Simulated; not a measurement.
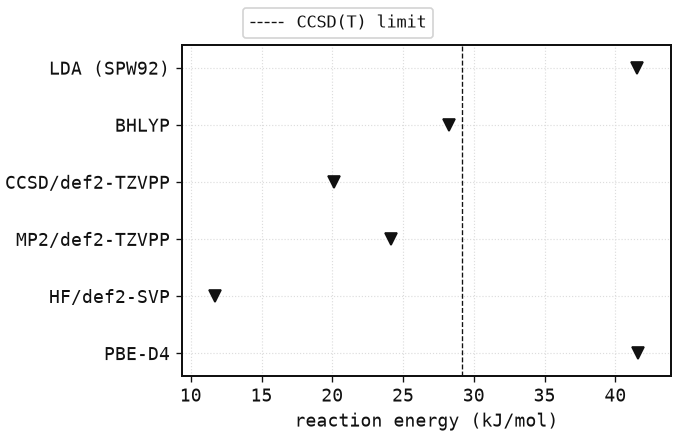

Electronic reaction energy of CH₃FSZn (C[S][Zn][F]) + SiH₄O (O[SiH3]) → ZnSiH₃OF ([F][Zn][O][SiH3]) + CH₄S (CS) (SMILES in brackets) at several levels (functionals in def2-TZVPP unless a basis is named), isolated molecules at PBE0-D4 triple-zeta geometries, minima by their frequencies, no zero-point or thermal terms. The line is frozen-core CCSD(T) at the basis limit (MP2 extrapolated from triple and quadruple zeta, plus CCSD(T) less MP2 in a smaller set). Choice of cores on heavy atoms: Zn/Cu 3s3p. No dispersion term is added to BHLYP. The distance of CCSD/def2-TZVPP, MP2/def2-TZVPP and HF/def2-SVP to the limit includes basis error. The limit lies 7.3 kJ/mol from CCSD(T)/def2-TZVPP, so the line itself is uncertain by a part of that.

Question: What range do the values span, the line included?

Answer: From 11.7 kJ/mol (HF/def2-SVP) to 41.6 kJ/mol (PBE-D4).

Question: What do zero-point energy and temperature add?

Answer: Zero-point change −5.7 kJ/mol; at 298.15 K and 1 bar the CCSD(T) limit plus thermal terms gives an enthalpy of reaction of 23.5 and a free energy of 21.2 kJ/mol (harmonic PBE0-D4 modes, ideal gas).

Caveats: no scalar relativity up to krypton; one conformer of each flexible molecule.
